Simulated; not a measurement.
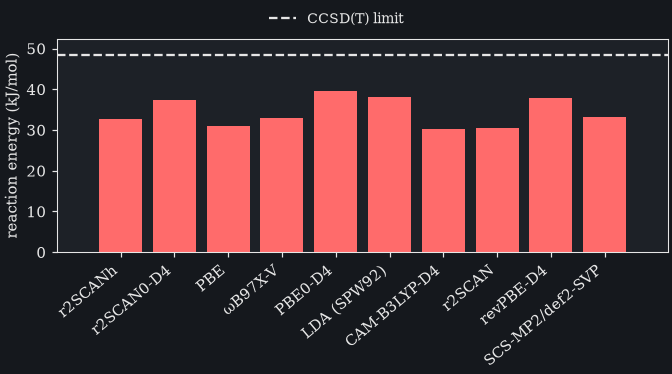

Electronic reaction energy of C₃H₇FO (CCC(O)F) + HF (F) → C₂H₄F₂O (OC(F)CF) + CH₄ (C) (SMILES in brackets) at several levels (functionals in def2-TZVPP unless a basis is named), isolated molecules at PBE0-D4 triple-zeta geometries, minima by their frequencies, no zero-point or thermal terms. The line is frozen-core CCSD(T) at the basis limit (MP2 extrapolated from triple and quadruple zeta, plus CCSD(T) less MP2 in a smaller set). No dispersion term is added to r2SCANh, PBE and r2SCAN. The distance of SCS-MP2/def2-SVP to the limit includes basis error. The limit lies 5.0 kJ/mol from CCSD(T)/def2-TZVPP, so the line itself is uncertain by a part of that.

Question: Which level comes closest to the line (CCSD(T) limit), and which misses most?

Answer: Closest PBE0-D4 (39.6 kJ/mol), against 48.5 kJ/mol; farthest CAM-B3LYP-D4 (30.1 kJ/mol).

Question: Give the values.

Answer:
```tsv
level	kJ/mol	less CCSD(T) limit
r2SCANh	32.8	−15.7
r2SCAN0-D4	37.3	−11.2
PBE	31.1	−17.4
ωB97X-V	33.0	−15.5
PBE0-D4	39.6	−8.9
LDA (SPW92)	38.2	−10.3
CAM-B3LYP-D4	30.1	−18.4
r2SCAN	30.5	−18.0
revPBE-D4	38.0	−10.5
SCS-MP2/def2-SVP	33.2	−15.3
CCSD(T) limit	48.5	0.0
```

Caveats: one conformer of each flexible molecule.
